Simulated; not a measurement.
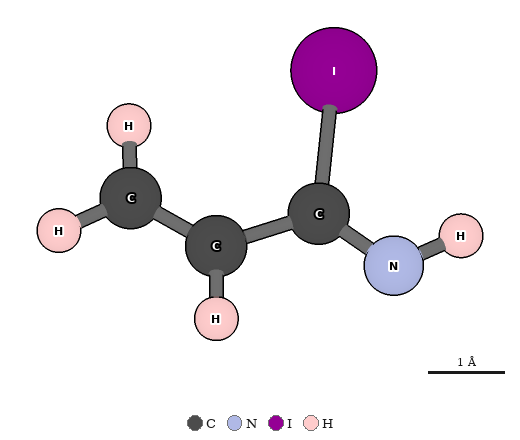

**Figure 1.** The input geometry (ball-and-stick view, seen at a tilt). Bond lengths as drawn: C–C 1.33 to 1.47 Å, C–H 1.09 Å, C–I 2.18 Å, C–N 1.25 Å and H–N 1.02 Å.

## Run report: C3H4IN, nudged elastic band (part 1 of 2)

- system: C3H4IN, SMILES C=CC(=N)I
- method: RKS CAM-B3LYP/def2-SVP

The run did not end well. It belongs to a series of runs on one base structure; here: band between the two ends.

**What the program printed**
```
Engine: dft, aarch64-unknown-linux-gnu
Functional definition: CAM-B3LYP
  parameter alpha = 0.19
  parameter beta = 0.46
  parameter omega = 0.33/bohr
  parameter ac = 0.81
  exchange = (1 - alpha - beta)*b88_x + beta*b88_x_sr(omega) + alpha*exact_x + beta*exact_x_lr(omega)
  correlation = (1 - ac)*vwn5_c + ac*lyp_c
1254 factors; integrals over basis functions are off by at most 3.1e-4 eV
343 factors; integrals over basis functions are off by at most 7.0e-7 eV
mean field evaluation 1: about -12754.9404 eV, gradient 4.6e1 eV
mean field evaluation 2: about -12751.8496 eV, gradient 6.0e1 eV
mean field evaluation 4: about -12759.7732 eV, gradient 2.4e0 eV
mean field evaluation 8: about -12759.8353 eV, gradient 1.4e-1 eV
mean field evaluation 16: about -12759.8354 eV, gradient 6.9e-5 eV
mean field -12759.83538522 eV, -468.9153014796 hartree, gradient 6.9e-5 eV, S^2 0.000000; 0 other end points of the search recorded, 0 dependent functions left out
the calculation of the forces begins
reference -12759.83549935 eV, -468.9153056739 hartree; 27, 27 occupied and 75, 75 virtual orbitals, 1254 factors
1254 factors; integrals over basis functions are off by at most 5.8e-4 eV
343 factors; integrals over basis functions are off by at most 7.0e-7 eV
mean field evaluation 32: about -12759.8354 eV, gradient 7.0e-5 eV
mean field -12759.83539036 eV, -468.9153016685 hartree, gradient 7.0e-5 eV, S^2 0.000000; 0 other end points of the search recorded, 0 dependent functions left out
[... from here on the field's lines of each further geometry are left out, up to the last ...]
NEB iter   1: max|band force component| = 2.672e1 eV/Å  barrier→ = 6.4301 eV  barrier← = 6.4301 eV  Δτ_max = 0.1975 Å  (274 SCF iters)
NEB iter   2: max|band force component| = 4.100e0 eV/Å  barrier→ = 3.9349 eV  barrier← = 3.9349 eV  Δτ_max = 0.1826 Å  (286 SCF iters)
NEB iter   3: max|band force component| = 1.814e0 eV/Å  barrier→ = 3.1426 eV  barrier← = 3.1426 eV  Δτ_max = 0.1206 Å  (261 SCF iters)
NEB iter   4: max|band force component| = 8.816e-1 eV/Å  barrier→ = 3.0740 eV  barrier← = 3.0740 eV  Δτ_max = 0.0349 Å  (252 SCF iters)
NEB iter   5: max|band force component| = 6.087e-1 eV/Å  barrier→ = 3.1593 eV  barrier← = 3.1593 eV  Δτ_max = 0.0536 Å  (257 SCF iters)
NEB iter   6: max|band force component| = 1.735e0 eV/Å  barrier→ = 3.2337 eV  barrier← = 3.2337 eV  CI = image 4  Δτ_max = 0.1932 Å  (257 SCF iters)
NEB iter   7: max|band force component| = 1.996e0 eV/Å  barrier→ = 3.4534 eV  barrier← = 3.4534 eV  CI = image 4  Δτ_max = 0.1379 Å  (252 SCF iters)
NEB iter   8: max|band force component| = 1.922e0 eV/Å  barrier→ = 4.2466 eV  barrier← = 4.2466 eV  CI = image 4  Δτ_max = 0.1992 Å  (264 SCF iters)
NEB iter   9: max|band force component| = 2.415e0 eV/Å  barrier→ = 3.2109 eV  barrier← = 3.2109 eV  CI = image 4  Δτ_max = 0.0998 Å  (287 SCF iters)
NEB iter  10: max|band force component| = 2.025e0 eV/Å  barrier→ = 3.2030 eV  barrier← = 3.2030 eV  CI = image 4  Δτ_max = 0.1929 Å  (257 SCF iters)
NEB iter  11: max|band force component| = 2.126e0 eV/Å  barrier→ = 3.2938 eV  barrier← = 3.2938 eV  CI = image 4  Δτ_max = 0.2000 Å  (248 SCF iters)
NEB iter  12: max|band force component| = 1.826e0 eV/Å  barrier→ = 3.5288 eV  barrier← = 3.5288 eV  CI = image 4  Δτ_max = 0.1993 Å  (256 SCF iters)
NEB iter  13: max|band force component| = 2.287e0 eV/Å  barrier→ = 3.8105 eV  barrier← = 3.8105 eV  CI = image 4  Δτ_max = 0.0999 Å  (253 SCF iters)
NEB iter  14: max|band force component| = 2.172e0 eV/Å  barrier→ = 3.8933 eV  barrier← = 3.8933 eV  CI = image 4  Δτ_max = 0.1686 Å  (257 SCF iters)
NEB iter  15: max|band force component| = 1.810e0 eV/Å  barrier→ = 4.4945 eV  barrier← = 4.4945 eV  CI = image 4  Δτ_max = 0.0844 Å  (292 SCF iters)
NEB iter  16: max|band force component| = 2.276e0 eV/Å  barrier→ = 3.2406 eV  barrier← = 3.2406 eV  CI = image 4  Δτ_max = 0.0422 Å  (288 SCF iters)
NEB iter  17: max|band force component| = 2.281e0 eV/Å  barrier→ = 3.2363 eV  barrier← = 3.2363 eV  CI = image 4  Δτ_max = 0.0741 Å  (258 SCF iters)
NEB iter  18: max|band force component| = 1.839e0 eV/Å  barrier→ = 3.3518 eV  barrier← = 3.3518 eV  CI = image 4  Δτ_max = 0.0846 Å  (244 SCF iters)
NEB iter  19: max|band force component| = 1.758e0 eV/Å  barrier→ = 3.4092 eV  barrier← = 3.4092 eV  CI = image 4  Δτ_max = 0.0422 Å  (251 SCF iters)
NEB iter  20: max|band force component| = 1.767e0 eV/Å  barrier→ = 3.4559 eV  barrier← = 3.4559 eV  CI = image 4  Δτ_max = 0.0421 Å  (246 SCF iters)
NEB iter  21: max|band force component| = 1.663e0 eV/Å  barrier→ = 3.6574 eV  barrier← = 3.6574 eV  CI = image 4  Δτ_max = 0.0211 Å  (243 SCF iters)
NEB iter  22: max|band force component| = 1.600e0 eV/Å  barrier→ = 3.6562 eV  barrier← = 3.6562 eV  CI = image 4  Δτ_max = 0.0423 Å  (231 SCF iters)
NEB iter  23: max|band force component| = 1.463e0 eV/Å  barrier→ = 3.6052 eV  barrier← = 3.6052 eV  CI = image 4  Δτ_max = 0.0843 Å  (253 SCF iters)
NEB iter  24: max|band force component| = 1.343e0 eV/Å  barrier→ = 3.5369 eV  barrier← = 3.5369 eV  CI = image 4  Δτ_max = 0.1681 Å  (257 SCF iters)
NEB iter  25: max|band force component| = 2.967e0 eV/Å  barrier→ = 3.3539 eV  barrier← = 3.3539 eV  CI = image 4  Δτ_max = 0.1670 Å  (273 SCF iters)
NEB iter  26: max|band force component| = 2.620e0 eV/Å  barrier→ = 2.7014 eV  barrier← = 2.7014 eV  CI = image 4  Δτ_max = 0.2000 Å  (263 SCF iters)
NEB iter  27: max|band force component| = 4.106e0 eV/Å  barrier→ = 2.5792 eV  barrier← = 2.5792 eV  CI = image 3  Δτ_max = 0.1999 Å  (279 SCF iters)
NEB iter  28: max|band force component| = 2.619e0 eV/Å  barrier→ = 2.7492 eV  barrier← = 2.7492 eV  CI = image 5  Δτ_max = 0.1989 Å  (274 SCF iters)
NEB iter  29: max|band force component| = 2.149e0 eV/Å  barrier→ = 2.5075 eV  barrier← = 2.5075 eV  CI = image 5  Δτ_max = 0.2000 Å  (261 SCF iters)
NEB iter  30: max|band force component| = 2.354e0 eV/Å  barrier→ = 2.2045 eV  barrier← = 2.2045 eV  CI = image 5  Δτ_max = 0.1001 Å  (253 SCF iters)
NEB iter  31: max|band force component| = 1.443e0 eV/Å  barrier→ = 2.0879 eV  barrier← = 2.0879 eV  CI = image 5  Δτ_max = 0.1984 Å  (259 SCF iters)
NEB iter  32: max|band force component| = 1.750e0 eV/Å  barrier→ = 2.0809 eV  barrier← = 2.0810 eV  CI = image 2  Δτ_max = 0.2000 Å  (263 SCF iters)
NEB iter  33: max|band force component| = 2.318e0 eV/Å  barrier→ = 1.8686 eV  barrier← = 1.8686 eV  CI = image 2  Δτ_max = 0.0999 Å  (257 SCF iters)
NEB iter  34: max|band force component| = 2.202e0 eV/Å  barrier→ = 1.9260 eV  barrier← = 1.9260 eV  CI = image 2  Δτ_max = 0.1004 Å  (265 SCF iters)
NEB iter  35: max|band force component| = 1.524e0 eV/Å  barrier→ = 1.8511 eV  barrier← = 1.8511 eV  CI = image 2  Δτ_max = 0.1000 Å  (263 SCF iters)
NEB iter  36: max|band force component| = 1.165e0 eV/Å  barrier→ = 1.7929 eV  barrier← = 1.7929 eV  CI = image 2  Δτ_max = 0.0998 Å  (262 SCF iters)
NEB iter  37: max|band force component| = 1.092e0 eV/Å  barrier→ = 1.7578 eV  barrier← = 1.7578 eV  CI = image 2  Δτ_max = 0.1036 Å  (259 SCF iters)
NEB iter  38: max|band force component| = 7.101e-1 eV/Å  barrier→ = 1.7573 eV  barrier← = 1.7573 eV  CI = image 6  Δτ_max = 0.1021 Å  (261 SCF iters)
NEB iter  39: max|band force component| = 1.025e0 eV/Å  barrier→ = 1.7522 eV  barrier← = 1.7522 eV  CI = image 6  Δτ_max = 0.0504 Å  (265 SCF iters)
NEB iter  40: max|band force component| = 9.908e-1 eV/Å  barrier→ = 1.7169 eV  barrier← = 1.7169 eV  CI = image 6  Δτ_max = 0.0502 Å  (245 SCF iters)
NEB iter  41: max|band force component| = 7.108e-1 eV/Å  barrier→ = 1.6825 eV  barrier← = 1.6825 eV  CI = image 6  Δτ_max = 0.0500 Å  (256 SCF iters)
NEB iter  42: max|band force component| = 4.094e-1 eV/Å  barrier→ = 1.6534 eV  barrier← = 1.6535 eV  CI = image 6  Δτ_max = 0.0503 Å  (264 SCF iters)
NEB iter  43: max|band force component| = 5.982e-1 eV/Å  barrier→ = 1.6414 eV  barrier← = 1.6414 eV  CI = image 6  Δτ_max = 0.0250 Å  (259 SCF iters)
NEB iter  44: max|band force component| = 6.311e-1 eV/Å  barrier→ = 1.6363 eV  barrier← = 1.6363 eV  CI = image 6  Δτ_max = 0.0250 Å  (239 SCF iters)
NEB iter  45: max|band force component| = 6.784e-1 eV/Å  barrier→ = 1.6328 eV  barrier← = 1.6328 eV  CI = image 6  Δτ_max = 0.0250 Å  (248 SCF iters)
NEB iter  46: max|band force component| = 6.863e-1 eV/Å  barrier→ = 1.6307 eV  barrier← = 1.6307 eV  CI = image 6  Δτ_max = 0.0250 Å  (236 SCF iters)
NEB iter  47: max|band force component| = 6.594e-1 eV/Å  barrier→ = 1.6294 eV  barrier← = 1.6294 eV  CI = image 6  Δτ_max = 0.0500 Å  (234 SCF iters)
NEB iter  48: max|band force component| = 5.910e-1 eV/Å  barrier→ = 1.6284 eV  barrier← = 1.6284 eV  CI = image 6  Δτ_max = 0.1007 Å  (246 SCF iters)
NEB iter  49: max|band force component| = 8.082e-1 eV/Å  barrier→ = 1.6275 eV  barrier← = 1.6275 eV  CI = image 6  Δτ_max = 0.1005 Å  (245 SCF iters)
NEB iter  50: max|band force component| = 7.500e-1 eV/Å  barrier→ = 1.6269 eV  barrier← = 1.6269 eV  CI = image 6  Δτ_max = 0.1000 Å  (247 SCF iters)
NEB iter  51: max|band force component| = 7.266e-1 eV/Å  barrier→ = 1.6264 eV  barrier← = 1.6264 eV  CI = image 6  Δτ_max = 0.1004 Å  (241 SCF iters)
NEB iter  52: max|band force component| = 6.915e-1 eV/Å  barrier→ = 1.6259 eV  barrier← = 1.6259 eV  CI = image 6  Δτ_max = 0.1000 Å  (243 SCF iters)
NEB iter  53: max|band force component| = 5.441e-1 eV/Å  barrier→ = 1.6257 eV  barrier← = 1.6257 eV  CI = image 6  Δτ_max = 0.0997 Å  (240 SCF iters)
NEB iter  54: max|band force component| = 5.528e-1 eV/Å  barrier→ = 1.6255 eV  barrier← = 1.6255 eV  CI = image 6  Δτ_max = 0.0500 Å  (241 SCF iters)
NEB iter  55: max|band force component| = 3.375e-1 eV/Å  barrier→ = 1.6253 eV  barrier← = 1.6253 eV  CI = image 6  Δτ_max = 0.0500 Å  (242 SCF iters)
NEB iter  56: max|band force component| = 2.649e-1 eV/Å  barrier→ = 1.6252 eV  barrier← = 1.6252 eV  CI = image 6  Δτ_max = 0.0506 Å  (238 SCF iters)
NEB iter  57: max|band force component| = 1.836e-1 eV/Å  barrier→ = 1.6251 eV  barrier← = 1.6251 eV  CI = image 6  Δτ_max = 0.0504 Å  (243 SCF iters)
NEB iter  58: max|band force component| = 2.388e-1 eV/Å  barrier→ = 1.6251 eV  barrier← = 1.6251 eV  CI = image 6  Δτ_max = 0.0251 Å  (239 SCF iters)
NEB iter  59: max|band force component| = 1.712e-1 eV/Å  barrier→ = 1.6250 eV  barrier← = 1.6250 eV  CI = image 6  Δτ_max = 0.0251 Å  (234 SCF iters)
the calculation of the forces begins
reference -12758.21049296 eV, -468.8555877907 hartree; 27, 27 occupied and 75, 75 virtual orbitals, 1254 factors
these checks for a lower state are left out or cut short: starts, cluster_reference, orbital_swaps, neighbouring_geometries, increment
1254 factors; integrals over basis functions are off by at most 6.8e-4 eV
343 factors; integrals over basis functions are off by at most 7.0e-7 eV
mean field -12759.68848521 eV, -468.9099030038 hartree, gradient 2.9e-5 eV, S^2 0.000000; 0 other end points of the search recorded, 0 dependent functions left out
the calculation of the forces begins
reference -12759.68860102 eV, -468.9099072600 hartree; 27, 27 occupied and 75, 75 virtual orbitals, 1254 factors
NEB iter  60: max|band force component| = 1.693e-1 eV/Å  barrier→ = 1.6250 eV  barrier← = 1.6250 eV  CI = image 6  Δτ_max = 0.0250 Å  (240 SCF iters)
```

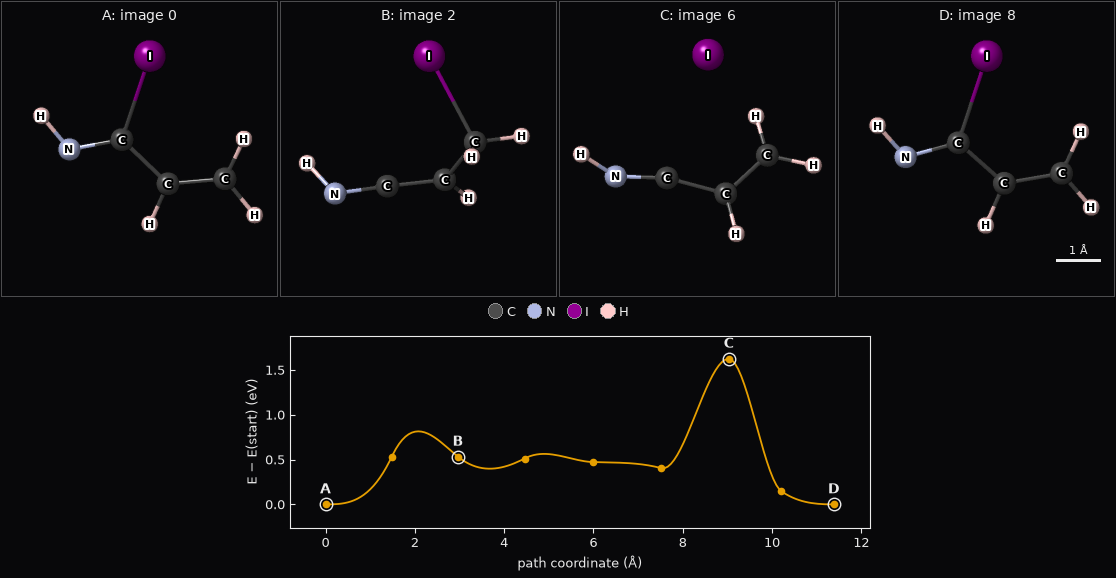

**Figure 2.** Images of the last band (counted from 0; ball-and-stick, seen on its broad side) above the energy along the path; the line is a cubic interpolation that uses the forces. The highest image is number 6, 1.625 eV above the start and 1.625 eV above the end (the climbing image); start and end have the same energy. The path is 11.39 Å long. The band had not converged after 60 iterations.

Run time: the CAM-B3LYP/def2-SVP path search behind this (9 atoms in its input) lasted 18 min of wall time on 2 threads of Arm Neoverse V2, with a peak memory of 0.29 GiB. Launch command: `dft run input.yaml --threads 2 --pin off --max-ram 3072MiB --backend cpu --events-out ev --progress --plain --runs-dir out`. The host was shared, and the program was a development build.
